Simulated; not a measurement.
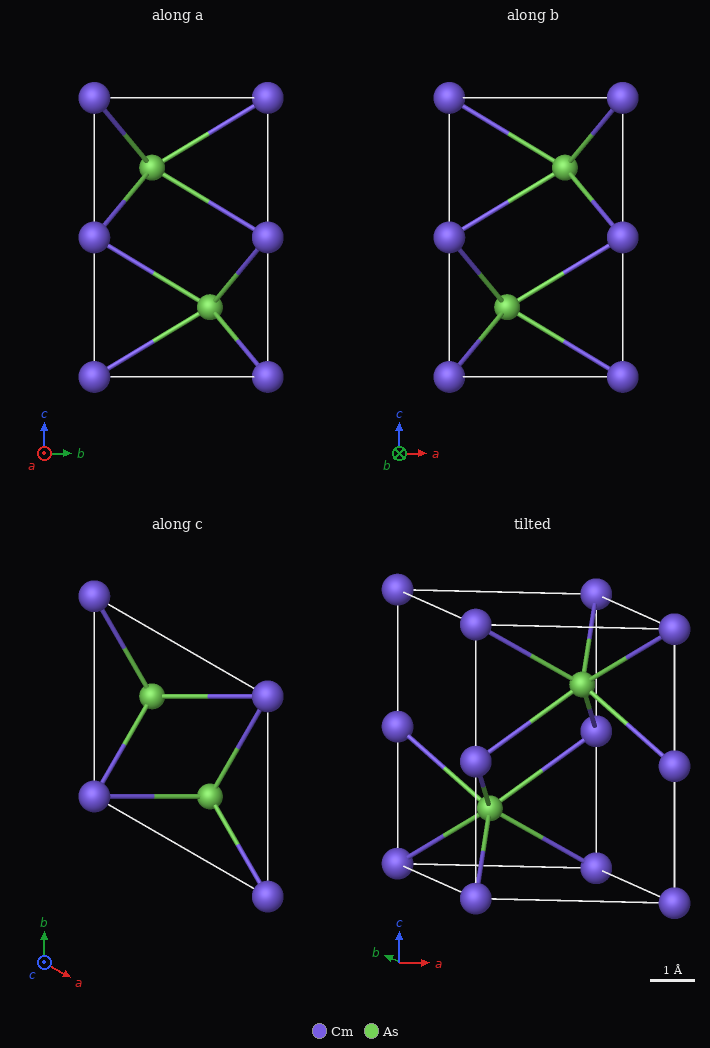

A ball-and-stick rendering, viewed along the a axis, along the b axis, along the c axis and slightly off an axis. The conventional unit cell is drawn as a box.

Lattice parameters: a = 4.5972 Å, b = 4.5972 Å, c = 6.4074 Å, α = 90.000°, β = 90.000°, γ = 120.000°.

Set out the cell and atoms as a CIF with its space group and independent sites.

Answer.
```cif
data_structure
_symmetry_space_group_name_H-M 'P 63/m m c'
_symmetry_Int_Tables_number 194
_cell_length_a 4.5972
_cell_length_b 4.5972
_cell_length_c 6.4074
_cell_angle_alpha 90.000
_cell_angle_beta 90.000
_cell_angle_gamma 120.000
_cell_volume 117.27
loop_
_atom_site_label
_atom_site_type_symbol
_atom_site_symmetry_multiplicity
_atom_site_Wyckoff_symbol
_atom_site_fract_x
_atom_site_fract_y
_atom_site_fract_z
_atom_site_occupancy
Cm1 Cm 2 a 0.0000 0.0000 0.0000 1
As1 As 2 c 0.3333 0.6667 0.2500 1
```

The model was built from a structure type filled with these elements by a generator (whether the compound takes this form wasn't checked). Earlier steps of the study may have refined or changed the cell and positions. It was run through an electronic-structure code as a DFT input.

At this level of theory the cell isn't at rest (stretched, at -6 GPa), so its distances can differ from those at equilibrium, the more so the softer the solid.

Cost: the PBEsol single point behind this (4 atoms in its input) needed 27 s on 4 threads (processor not recorded). Command: `dft run input.yaml --threads 4 --pin off --max-ram 8192MiB --backend cpu --events-out ev --progress --plain --runs-dir out`. The program was a development build.
